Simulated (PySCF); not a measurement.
## A study: C₂H₅OP, SMILES `COC=P`

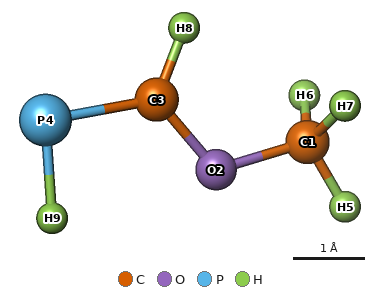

The molecule, with its atoms numbered as below. No frequency check shows the geometry to be a minimum.

Coordinates in Å:

```
C1       2.1996    0.0500    0.0005
O2       0.8874   -0.4617   -0.0004
C3      -0.1117    0.4448    0.0002
P4      -1.7314    0.0064   -0.0001
H5       2.8662   -0.8105   -0.0032
H6       2.3854    0.6601   -0.8913
H7       2.3867    0.6535    0.8928
H8       0.1756    1.4919    0.0009
H9      -1.4700   -1.3660    0.0008
```

### 1. Bonding charge

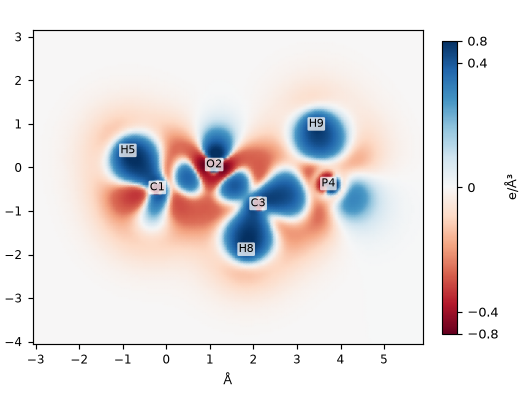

Deformation density (molecule less spherical, spin-averaged free atoms) in the plane of C1, O2, C3, P4, H5, H8 and H9; colour scale in e/Å³, logarithmic beyond ±0.1; blue: gain, red: loss.

Method: PBE0/def2-SVP; geometry: GFN2-xTB; program: PySCF.

How much density has each bond in this plane gained at its critical point, relative to the free atoms?

Answer. C3–H8: +0.75 e/Å³ at the bond critical point (bond length 1.09 Å, Mayer order 0.9). C1–H5: +0.75 e/Å³ at the bond critical point (bond length 1.09 Å, Mayer order 1.0). O2–C3: +0.20 e/Å³ at the bond critical point (bond length 1.35 Å, Mayer order 1.1). P4–H9: +0.17 e/Å³ at the bond critical point (bond length 1.40 Å, Mayer order 0.9). C3–P4: +0.14 e/Å³ at the bond critical point (bond length 1.68 Å, Mayer order 1.8). C1–O2: +0.08 e/Å³ at the bond critical point (bond length 1.41 Å, Mayer order 0.9); up to 0.6 Å beside the axis the gain reaches +0.30 e/Å³. In all, 2.0 electrons gather in the regions of gain relative to the promolecule. A small or negative value marks a very polar bond, one between electron-rich atoms, whose free-atom densities already overlap strongly, a long bond to a heavier atom, or a closed-shell contact such as a hydrogen bond.

Where do the Hirshfeld charges lie?

Answer. The highest Hirshfeld charge is on H5 (+0.06 e), the lowest on O2 (−0.09 e).

| atom | charge (e) |
| --- | --- |
| C1 | −0.03 |
| O2 | −0.09 |
| C3 | −0.02 |
| P4 | −0.03 |
| H5 | +0.06 |
| H6 | +0.05 |
| H7 | +0.05 |
| H8 | +0.05 |
| H9 | −0.03 |

### 2. Local ionisation energy

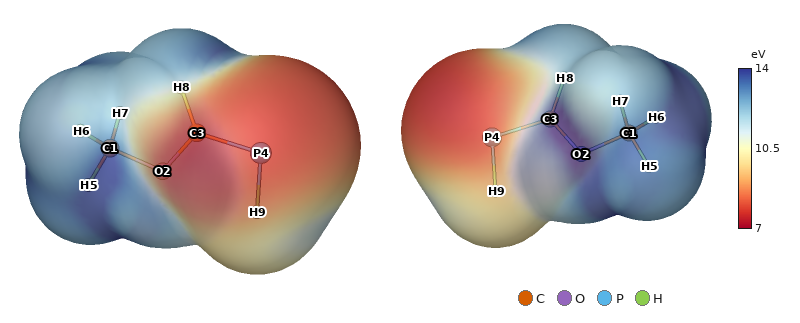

Average local ionisation energy on the surface of electron density 0.001 a.u. (back view left, front view right).

Where are the most loosely bound electrons on this surface?

Answer. The lowest value is 7.4 eV, 2.3 Å from P4, and at like points elsewhere. Further minima include 9.9 eV, 1.4 Å from H9; 11.8 eV, 1.4 Å from H6, and at like points elsewhere; 12.5 eV, 1.3 Å from H5. For comparison, the highest occupied orbital lies at −6.4 eV.

### 3. Localised orbitals

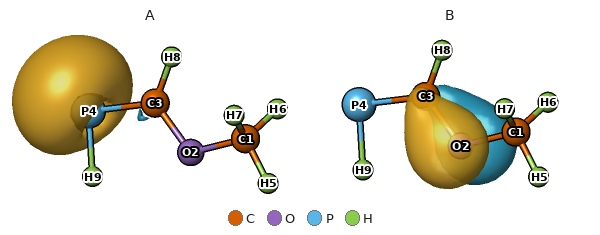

Intrinsic bond orbitals (IBO), occupied; each surface holds about 85 % of the orbital's density. Energies are diagonal elements of the Fock matrix.

Method: ωB97X/cc-pVDZ; geometry: GFN2-xTB; program: PySCF.

Identify each orbital.

Answer. By panel:
- A: lone pair on P4 (sp0.6-type) (P4 99 %; −12.6 eV)
- B: lone pair on O2 (p-type) (O2 90 %, C3 5 %, P4 3 %; −12.8 eV)

How do all the valence pairs divide up?

Answer. 12 pairs: 8 σ bonds, 3 lone pairs and 1 two-centre π bond.

### 4. Stretching a bond

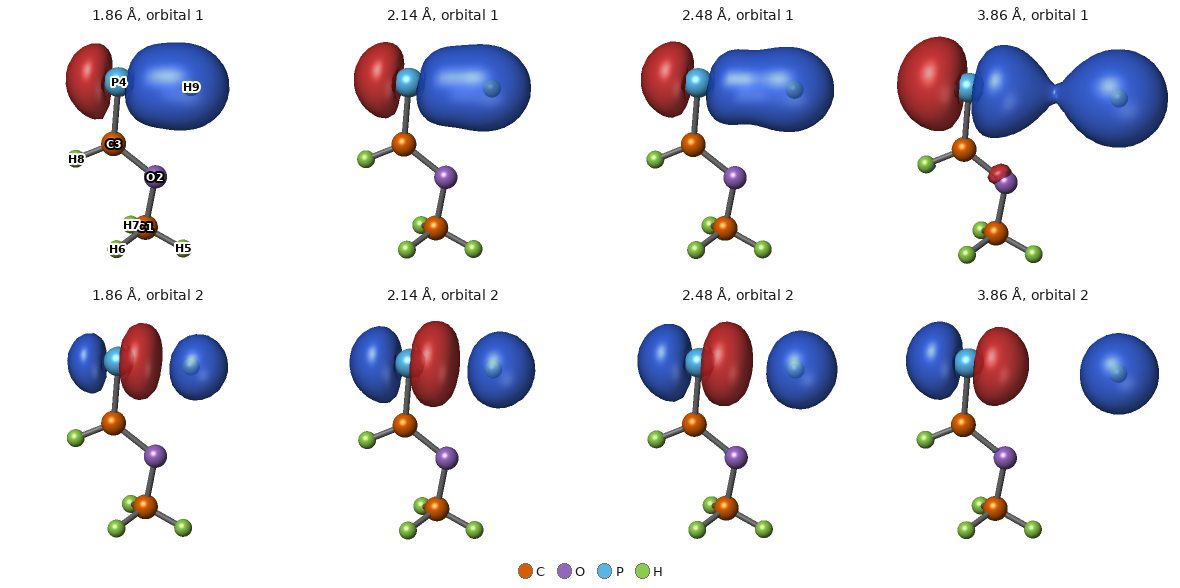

Rigid stretch of the P4–H9 bond. The two CASSCF(2,2) natural orbitals nearest half filling (orbital 1 the more occupied).

Method: cc-pVDZ basis; geometry: GFN2-xTB; program: PySCF.

How do the occupations change along the stretch?

Answer. 1.86 Å: 1.92 and 0.08; 2.14 Å: 1.85 and 0.15; 2.48 Å: 1.71 and 0.29; 3.86 Å: 1.14 and 0.86. At the longest distance computed (3.86 Å) they are 1.14 and 0.86, and the effective number of unpaired electrons is 1.9.

UHF's ⟨S²⟩ passes 1 along the scan (up to 1.41), so it also polarises electrons outside the stretched bond; its energy lowering isn't due to that bond alone.

UHF already breaks spin symmetry near equilibrium here (⟨S²⟩ = 0.32 at 1.52 Å), for reasons apart from this bond.

How much energy does the stretch cost?

Answer. By CASSCF, 3.1 eV from the lowest point of the scan (1.52 Å) to 3.86 Å; RHF gives 6.4 eV from its own lowest point. The fragments aren't relaxed and dynamic correlation is missing, so this isn't a bond dissociation energy.

Time and hardware: 3 timed runs behind this (inputs of 9 atoms) needed 7.2 s to 3.3 min of wall time each, on one thread of Arm Neoverse V2. The hosts were shared, so the times are rough.
